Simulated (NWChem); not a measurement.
# Run report: C2H6F2Sn, energy and gradient calculation

The run: energy and gradient calculation of C2H6F2Sn, SMILES C[CH2][SnH]([F])[F]. Method and program: HF/3-21G, RHF (NWChem 7.3.0).

The geometry comes from this level: PBE0-D4/def2-TZVP.

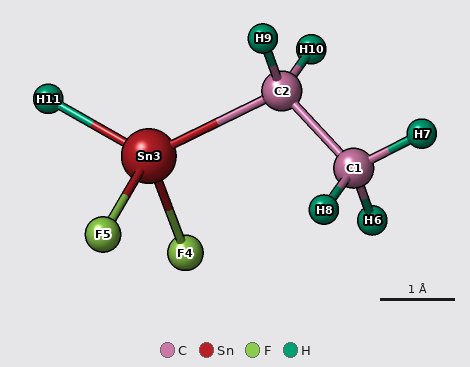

The structure (ball-and-stick view, seen at a tilt; atoms are numbered from 1 in the order of the input). Sticks mark near contacts. Bond lengths as drawn: C–C 1.52 Å, C–H 1.09 Å, C–Sn 2.13 Å, F–Sn 1.92 Å and H–Sn 1.70 Å.

**Input**
```
start a
title "C2H6F2Sn"
memory stack 880 mb heap 220 mb global 1100 mb

geometry units angstrom noautosym nocenter noautoz
 C     -1.418600     0.346000     0.127900
 C     -0.418300    -0.772200    -0.133200
 Sn     1.578500    -0.047800    -0.068800
 F      1.649100     1.414100    -1.310300
 F      1.765900     0.832400     1.626200
 H     -1.336500     1.139700    -0.617000
 H     -2.440400    -0.040700     0.091500
 H     -1.268400     0.797200     1.110500
 H     -0.495000    -1.569100     0.610100
 H     -0.563300    -1.227200    -1.115800
 H      3.012500    -0.929500    -0.300400
end

basis spherical bse
 * library 3-21G
end

scf
 singlet
 rhf
 thresh 1e-08
 maxiter 80
 noprint "final vectors analysis"
end

task scf gradient
```

Launched with:
```bash
nwchem a.nw > a.out
```

**Log**
```
Northwest Computational Chemistry Package (NWChem) 7.3.0
             --------------------------------------------------------

           Job information
           ---------------

    nwchem branch   = 7.3.0
    use scalapack   = T
    input           = a.nw
    prefix          = a.
    data base       = ./a.db
    status          = startup
    nproc           =        1

           Memory information
           ------------------

    heap     =     28835834 doubles =      220.0 Mbytes
    stack    =    115343359 doubles =      880.0 Mbytes
    global   =    144179200 doubles =     1100.0 Mbytes (distinct from heap & stack)
    total    =    288358393 doubles =     2200.0 Mbytes
    verify   = yes
    hardfail = no

           Directory information
           ---------------------

  0 permanent = .
  0 scratch   = .

                                NWChem Input Module
                                -------------------

                                     C2H6F2Sn
                                     --------

 Scaling coordinates for geometry "geometry" by  1.889725989
 (inverse scale =  0.529177249)

                             Geometry "geometry" -> ""
                             -------------------------

 Output coordinates in angstroms (scale by  1.889725989 to convert to a.u.)

  No.       Tag          Charge          X              Y              Z
 ---- ---------------- ---------- -------------- -------------- --------------
    1 C                    6.0000    -1.41860000     0.34600000     0.12790000
    2 C                    6.0000    -0.41830000    -0.77220000    -0.13320000
    3 Sn                  50.0000     1.57850000    -0.04780000    -0.06880000
    4 F                    9.0000     1.64910000     1.41410000    -1.31030000
    5 F                    9.0000     1.76590000     0.83240000     1.62620000
    6 H                    1.0000    -1.33650000     1.13970000    -0.61700000
    7 H                    1.0000    -2.44040000    -0.04070000     0.09150000
    8 H                    1.0000    -1.26840000     0.79720000     1.11050000
    9 H                    1.0000    -0.49500000    -1.56910000     0.61010000
   10 H                    1.0000    -0.56330000    -1.22720000    -1.11580000
   11 H                    1.0000     3.01250000    -0.92950000    -0.30040000

      Atomic Mass
      -----------

      C                 12.000000
      Sn               117.901800
      F                 18.998400
      H                  1.007825

 Effective nuclear repulsion energy (a.u.)     536.9064846905

            Nuclear Dipole moment (a.u.)
            ----------------------------
        X                 Y               Z
 ---------------- ---------------- ----------------
   180.5585938938    25.4011298207    -1.6058891451

            XYZ format geometry
            -------------------
    11
 geometry
 C                    -1.41860000     0.34600000     0.12790000
 C                    -0.41830000    -0.77220000    -0.13320000
 Sn                    1.57850000    -0.04780000    -0.06880000
 F                     1.64910000     1.41410000    -1.31030000
 F                     1.76590000     0.83240000     1.62620000
 H                    -1.33650000     1.13970000    -0.61700000
 H                    -2.44040000    -0.04070000     0.09150000
 H                    -1.26840000     0.79720000     1.11050000
 H                    -0.49500000    -1.56910000     0.61010000
 H                    -0.56330000    -1.22720000    -1.11580000
 H                     3.01250000    -0.92950000    -0.30040000

 ==============================================================================
                                internuclear distances
 ------------------------------------------------------------------------------
       center one      |      center two      | atomic units |  angstroms
 ------------------------------------------------------------------------------
    2 C                |   1 C                |     2.87781  |     1.52287
    3 Sn               |   2 C                |     4.01588  |     2.12511
    4 F                |   3 Sn               |     3.62683  |     1.91923
    5 F                |   3 Sn               |     3.62655  |     1.91909
    6 H                |   1 C                |     2.06281  |     1.09159
    7 H                |   1 C                |     2.06572  |     1.09313
    8 H                |   1 C                |     2.06287  |     1.09162
    9 H                |   2 C                |     2.06441  |     1.09244
   10 H                |   2 C                |     2.06452  |     1.09250
   11 H                |   3 Sn               |     3.21108  |     1.69923
 ------------------------------------------------------------------------------
                         number of included internuclear distances:         10
 ==============================================================================

 ==============================================================================
                                 internuclear angles
 ------------------------------------------------------------------------------
        center 1       |       center 2       |       center 3       |  degrees
 ------------------------------------------------------------------------------
    2 C                |   1 C                |   6 H                |   111.56
    2 C                |   1 C                |   7 H                |   110.40
    2 C                |   1 C                |   8 H                |   111.56
    6 H                |   1 C                |   7 H                |   107.75
    6 H                |   1 C                |   8 H                |   107.66
    7 H                |   1 C                |   8 H                |   107.75
    1 C                |   2 C                |   3 Sn               |   111.20
    1 C                |   2 C                |   9 H                |   111.89
    1 C                |   2 C                |  10 H                |   111.89
    3 Sn               |   2 C                |   9 H                |   107.10
    3 Sn               |   2 C                |  10 H                |   107.09
    9 H                |   2 C                |  10 H                |   107.39
    2 C                |   3 Sn               |   4 F                |   105.94
    2 C                |   3 Sn               |   5 F                |   105.95
    2 C                |   3 Sn               |  11 H                |   127.73
    4 F                |   3 Sn               |   5 F                |   102.61
    4 F                |   3 Sn               |  11 H                |   106.02
    5 F                |   3 Sn               |  11 H                |   106.02
 ------------------------------------------------------------------------------
                            number of included internuclear angles:         18
 ==============================================================================

 Summary of "ao basis" -> "" (spherical)
 ------------------------------------------------------------------------------
       Tag                 Description            Shells   Functions and Types
 ---------------- ------------------------------  ------  ---------------------
 *                           3-21G                    on all atoms

                      Basis "ao basis" -> "ao basis" (spherical)
                      -----
  [basis functions not shown]

 Summary of "ao basis" -> "ao basis" (spherical)
 ------------------------------------------------------------------------------
       Tag                 Description            Shells   Functions and Types
 ---------------- ------------------------------  ------  ---------------------
 C                           3-21G                   5        9   3s2p
 Sn                          3-21G                  13       31   6s5p2d
 F                           3-21G                   5        9   3s2p
 H                           3-21G                   2        2   2s

                                 NWChem SCF Module
                                 -----------------

                                     C2H6F2Sn

  ao basis        = "ao basis"
  functions       =    79
  atoms           =    11
  closed shells   =    43
  open shells     =     0
  charge          =   0.00
  wavefunction    = RHF
  input vectors   = atomic
  output vectors  = ./a.movecs
  use symmetry    = F
  symmetry adapt  = F

 Summary of "ao basis" -> "ao basis" (spherical)
 ------------------------------------------------------------------------------
       Tag                 Description            Shells   Functions and Types
 ---------------- ------------------------------  ------  ---------------------
 C                           3-21G                   5        9   3s2p
 Sn                          3-21G                  13       31   6s5p2d
 F                           3-21G                   5        9   3s2p
 H                           3-21G                   2        2   2s

 Forming initial guess at       0.1s

      Superposition of Atomic Density Guess
      -------------------------------------

 Sum of atomic energies:       -6271.87758670

      Non-variational initial energy
      ------------------------------

 Total energy =   -6273.353243
 1-e energy   =   -9726.299730
 2-e energy   =    2916.040003
 HOMO         =      -0.311756
 LUMO         =       0.029033

 Starting SCF solution at       0.5s

 ----------------------------------------------
         Quadratically convergent ROHF

 Convergence threshold     :          1.000E-08
 Maximum no. of iterations :           80
 Final Fock-matrix accuracy:          1.000E-10
 ----------------------------------------------

              iter       energy          gnorm     gmax       time
             ----- ------------------- --------- --------- --------
                 1    -6272.8598439826  1.32D+00  3.76D-01      1.3
                 2    -6272.9486656566  3.39D-01  9.38D-02      3.0
                 3    -6272.9572431264  1.97D-02  5.30D-03      5.2
                 4    -6272.9573045117  3.84D-04  8.69D-05      8.4
                 5    -6272.9573045284  9.29D-08  1.91D-08     13.1
                 6    -6272.9573045284  7.08D-10  1.57D-10     16.2

       Final RHF  results
       ------------------

         Total SCF energy =  -6272.957304528363
      One-electron energy =  -9726.974675688098
      Two-electron energy =   2917.110886469228
 Nuclear repulsion energy =    536.906484690506

        Time for solution =     15.7s

             Final eigenvalues
             -----------------

              1
    1 *********
    2 -156.2738
    3 -145.4200
    4 -145.4199
    5 -145.4196
    6  -31.5794
    7  -26.9550
    8  -26.9549
    9  -26.9534
   10  -26.0687
   11  -26.0684
   12  -19.1231
   13  -19.1224
   14  -19.1210
   15  -19.1208
   16  -19.1207
   17  -11.1948
   18  -11.1800
   19   -5.5901
   20   -3.9747
   21   -3.9742
   22   -3.9724
   23   -1.5272
   24   -1.5092
   25   -1.4591
   26   -1.4568
   27   -1.4550
   28   -1.4303
   29   -1.4030
   30   -1.0451
   31   -0.8625
   32   -0.6740
   33   -0.6340
   34   -0.6052
   35   -0.5735
   36   -0.5704
   37   -0.5646
   38   -0.5505
   39   -0.5426
   40   -0.5424
   41   -0.5127
   42   -0.4979
   43   -0.4201
   44    0.1271
   45    0.1410
   46    0.1600
   47    0.2340
   48    0.2687
   49    0.2949
   50    0.3292
   51    0.3472
   52    0.3553
   53    0.3719

 center of mass
 --------------
 x =   2.29505767 y =   0.30575658 z =  -0.02435492

 moments of inertia (a.u.)
 ------------------
         532.521740025551         -74.938597187134          -2.524409277711
         -74.938597187134         939.019612367694          21.668043835334
          -2.524409277711          21.668043835334         849.090121029180

  Mulliken analysis of the total density
  --------------------------------------

    Atom       Charge   Shell Charges
 -----------   ------   -------------------------------------------------------
    1 C    6     6.59   1.99  0.35  1.62  1.13  1.51
    2 C    6     6.91   1.99  0.34  1.57  1.17  1.84
    3 Sn  50    48.26   2.00  2.00  6.00  2.00  6.00  2.00  5.95  0.73  1.21  0.20  0.19 10.00  9.99
    4 F    9     9.56   1.98  0.44  2.45  1.55  3.14
    5 F    9     9.56   1.98  0.44  2.45  1.55  3.14
    6 H    1     0.77   0.47  0.31
    7 H    1     0.78   0.47  0.31
    8 H    1     0.77   0.47  0.31
    9 H    1     0.76   0.46  0.30
   10 H    1     0.76   0.46  0.30
   11 H    1     1.27   0.39  0.88

       Multipole analysis of the density wrt the origin
       ------------------------------------------------

     L   x y z        total         open         nuclear
     -   - - -        -----         ----         -------
     0   0 0 0     -0.000000      0.000000     86.000000

     1   1 0 0     -0.556960      0.000000    180.558594
     1   0 1 0     -1.533837      0.000000     25.401130
     1   0 0 1     -0.281445      0.000000     -1.605889

     2   2 0 0    -38.614343      0.000000    747.198895
     2   1 1 0     -4.694161      0.000000     91.671365
     2   1 0 1     -1.062421      0.000000     -4.185321
     2   0 2 0    -39.475835      0.000000    126.457021
     2   0 1 1      0.652437      0.000000     -9.200944
     2   0 0 2    -41.705632      0.000000    153.640514

                              NWChem Gradients Module
                              -----------------------

                                     C2H6F2Sn

  wavefunction    =   RHF

                         RHF ENERGY GRADIENTS

    atom               coordinates                        gradient
                 x          y          z           x          y          z
   1 C      -2.680765   0.653845   0.241696    0.015248  -0.011336  -0.002866
   2 C      -0.790472  -1.459246  -0.251712   -0.014506   0.019615   0.004486
   3 Sn      2.982932  -0.090329  -0.130013   -0.001314  -0.031649  -0.006151
   4 F       3.116347   2.672262  -2.476108   -0.000141   0.011945  -0.012693
   5 F       3.337067   1.573008   3.073072    0.001008   0.006177   0.016185
   6 H      -2.525619   2.153721  -1.165961   -0.000309   0.004206  -0.003304
   7 H      -4.611687  -0.076912   0.172910   -0.005277  -0.002504  -0.000290
   8 H      -2.396928   1.506490   2.098541    0.000012   0.002630   0.004689
   9 H      -0.935414  -2.965169   1.152922    0.004585  -0.003686   0.003965
  10 H      -1.064483  -2.319072  -2.108556    0.004207  -0.001845  -0.005438
  11 H       5.692800  -1.756500  -0.567674   -0.003514   0.006446   0.001418

                 ----------------------------------------
                 |  Time  |  1-e(secs)   |  2-e(secs)   |
                 ----------------------------------------
                 |  CPU   |       0.01   |       3.75   |
                 ----------------------------------------
                 |  WALL  |       0.01   |       3.75   |
                 ----------------------------------------

 Task  times  cpu:       20.0s     wall:       20.0s
 Total times  cpu:       20.0s     wall:       20.0s
```

**Summary**

- outcome: converged
- total energy: −6272.957305 hartree
- basis functions: 79
- largest force: 1.659 eV/Å
- dipole moment: 4.21 D
- hardware: 1 thread of Intel Xeon @ 2.50GHz (Skylake/Cascade Lake), 16 GiB of memory available, shared host
- wall time: 21 s
- peak memory: 0.1 GiB
